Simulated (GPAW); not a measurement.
# Charge redistribution in TlI

TlI, cubic, space group Pm3̄m (No. 221); a = 4.289 Å. Plotted is the PBE density from GPAW (a 450 eV cutoff and 5 × 5 × 5 k-points) minus the superposed densities of free spherical atoms, in a plane that holds the shortest Tl–I distance. The geometry is the one relaxed with PBE. Green marks more electrons than in the free atoms, pink fewer; grey discs hide the 0.65 Å about each nucleus in or near the plane.

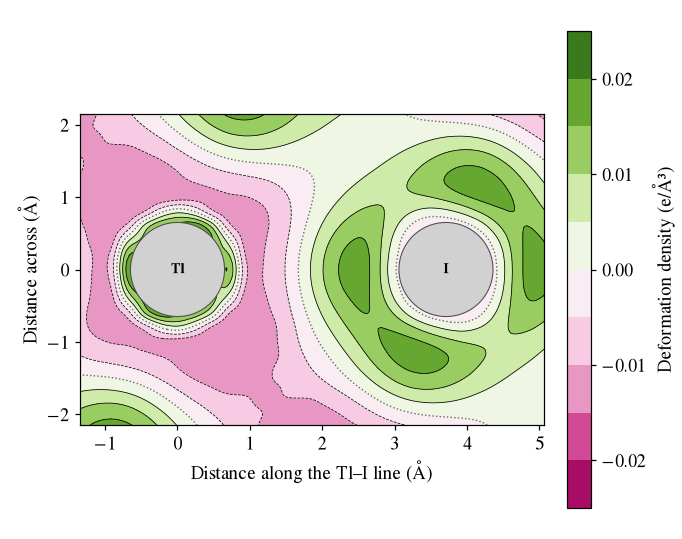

Tl and I are 3.71 Å apart. Halfway between them the deformation density is 0.006 e/Å³. Summed over the region nearest to each atom, the charges are I −0.26 e and Tl +0.26 e (positive: electrons lost). Charges counted in this way are much smaller than oxidation numbers. In the whole cell, more than half an ångström from the nuclei, the deformation density runs from −0.018 to 0.026 e/Å³. The run says nothing on whether this crystal structure is the stable one.

Values given without a source come from calculations.

Cost of the run (GPAW, SCF and density, PBE, TlI, 2 atoms, k-mesh 5×5×5, cutoff 450 eV): 4.2 s of wall time on 4 MPI ranks of Arm Neoverse V2, shared host.
